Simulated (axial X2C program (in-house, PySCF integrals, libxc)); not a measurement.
Relativistic diatomic calculation, with input and output: FrMg

System: FrMg, single determinant with M_S = 1/2 and |Λ| = 0.
Method: PBE0, spin-free X2C-1e, Fr dyall-cv3z, Mg dyall-cv3z (cores contracted) (axial X2C program (in-house, PySCF integrals, libxc)).

Input file:
```
{"zs": [87, 12], "q": 0, "bas": ["dyall-cv3z", "dyall-cv3z"], "levels": ["PBE0", "HF", "TPSSh"], "cc": true, "r0": 3.62, "thr": -2.0, "nmax": 90, "npts": 10, "nst": 2, "ntry": 6}
```

The line is the task of a batch: nuclear charges, charge, bases, the levels to run, a first guess of the distance and further settings. This report covers PBE0 without spin-orbit coupling. The log is that of the reference distance 4.37 Å, started from orbitals converged before.

Launched within a batch (the task file carries these settings):
```bash
python <driver script> task.json out
```

Log:
```
spin-free X2C-1e  PBE0
basis functions 265  fitting functions 1234  grid points 5088
iter        total energy     max residual
   1     -24465.598535510     9.78e-05
   2     -24465.598535518     9.22e-05
   3     -24465.598535559     6.29e-06
   4     -24465.598535560     7.18e-06
converged
one-electron -33587.54931569  Coulomb 9450.57704479  exact exchange -112.04442660  xc functional -343.00312140  nuclear repulsion 126.42128334
```

The points of the curve:

| R (Å) | E (hartree) | dipole (D; origin at the first atom, positive when the second is positive) | highest filled (eV) | lowest empty (eV) |
| --- | --- | --- | --- | --- |
| 4.108 | −24465.598170 | −2.11 | −2.74 | −1.32 |
| 4.239 | −24465.598461 | −2.13 | −2.75 | −1.34 |
| 4.370 | −24465.598536 | −2.11 | −2.76 | −1.35 |
| 4.523 | −24465.598413 | −2.08 | −2.77 | −1.37 |
| 4.676 | −24465.598137 | −2.01 | −2.78 | −1.38 |

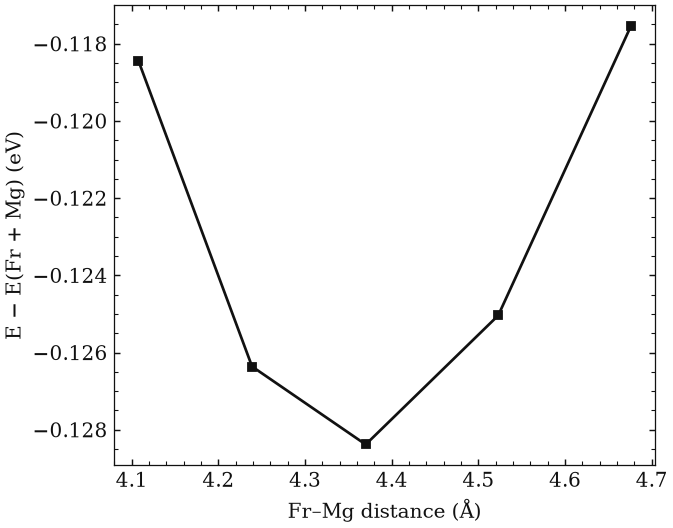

Energy at 5 bond lengths, for one set of occupations held fixed; the line joins the points. A polynomial of degree 3 through 5 points gives rₑ = 4.355 Å, ωₑ = 57.92 cm⁻¹ and Bₑ = 0.04104 cm⁻¹. The minimum lies 0.13 eV below Fr + Mg, each computed as one determinant at the same level.

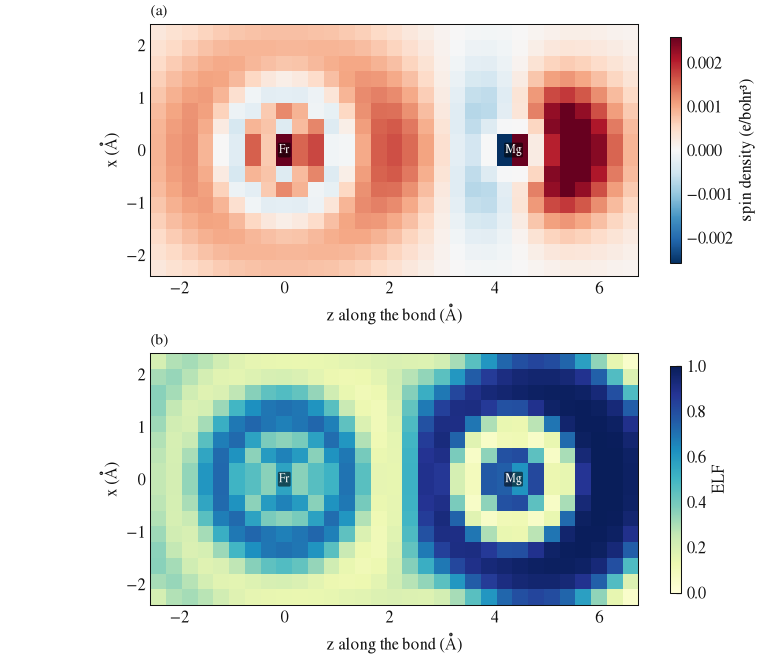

(a) spin density; (b) electron localisation function, in a plane that holds the axis, at 4.37 Å, on points 0.3 Å apart (one half computed, the other mirrored); the structure near the nuclei is finer than these points.

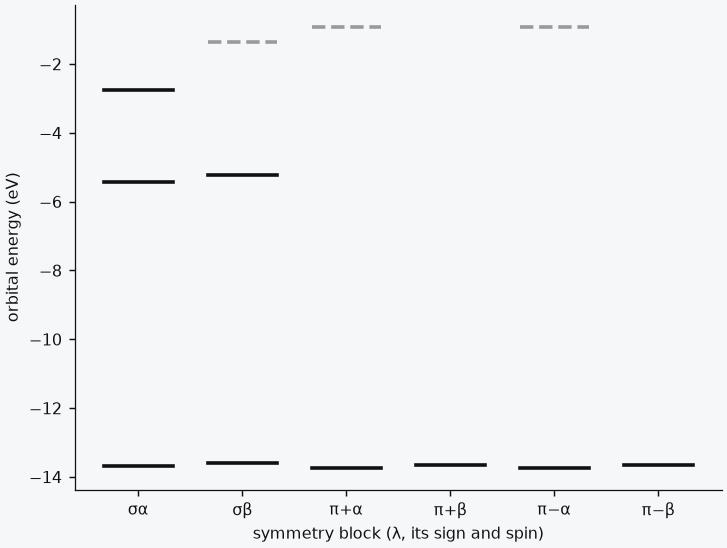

Orbital energies near the frontier at 4.37 Å, filled (solid) and empty (dashed); a label such as π−α means λ = −1 and α spin. The highest filled orbital (σα; 68 % Fr s, 26 % Mg p) lies at −2.76 eV, the lowest empty one (σβ; 65 % Fr s, 30 % Mg p) at −1.35 eV.

Results in brief:

- outcome: converged
- bond length rₑ: 4.355 Å
- ωₑ: 57.92 cm⁻¹
- energy at the minimum: −24465.59854 hartree
- depth below the fragments: 0.13 eV
- largest ⟨S²⟩ along the curve: 0.76
- hardware: 1 thread of Intel Xeon @ 2.50GHz (Skylake/Cascade Lake), 16 GiB of memory available, shared host
- wall time: 7.5 s
- peak memory: 0.83 GiB

Remarks:

Limits: 5 of the 10 points asked for were kept.
